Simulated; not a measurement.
# Zr/MoS₂/Zr, plane by plane

A film of MoS₂ between Zr on both sides, with empty space beyond the electrodes. The picture shows the structure after relaxing the atoms with PBE with D3(BJ) dispersion.

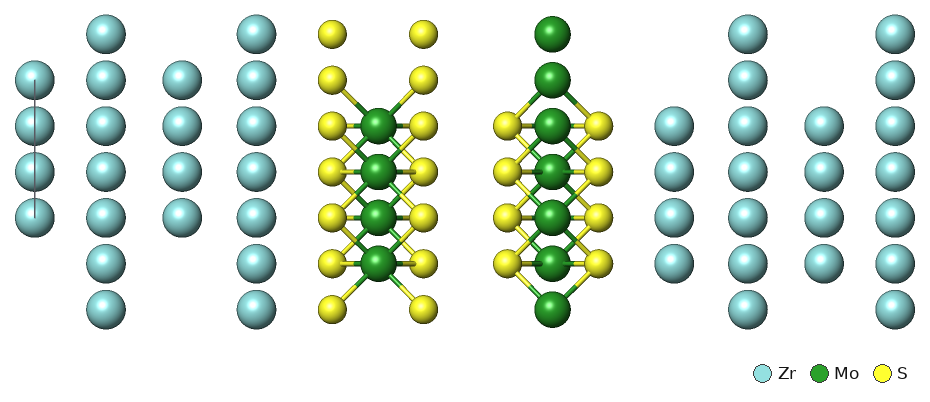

Left to right the picture shows four planes of Zr, six planes that each hold Mo or S, and four planes of Zr. From its first to its last plane the MoS₂ film measures 9.20 Å. On both sides the electrode's nearest plane stands 2.62 Å away. To share one net in the plane, the materials are stretched (+) or compressed (−) along the interface: Zr by −1.9 %.

| plane | atoms | distance to the next (Å) |
| --- | --- | --- |
| 1 | 1 Zr | 2.46 |
| 2 | 1 Zr | 2.63 |
| 3 | 1 Zr | 2.57 |
| 4 | 1 Zr | 2.62 |
| 5 | 1 S | 1.60 |
| 6 | 1 Mo | 1.55 |
| 7 | 1 S | 2.90 |
| 8 | 1 S | 1.55 |
| 9 | 1 Mo | 1.59 |
| 10 | 1 S | 2.61 |
| 11 | 1 Zr | 2.55 |
| 12 | 1 Zr | 2.63 |
| 13 | 1 Zr | 2.45 |
| 14 | 1 Zr |  |

The run (relaxation of atoms, PBE+D3(BJ), Zr4MoS2, 14 atoms, k-mesh 8×8×1, cutoff 420 eV) took 24 s on 8 threads of Arm Neoverse V1, shared host.
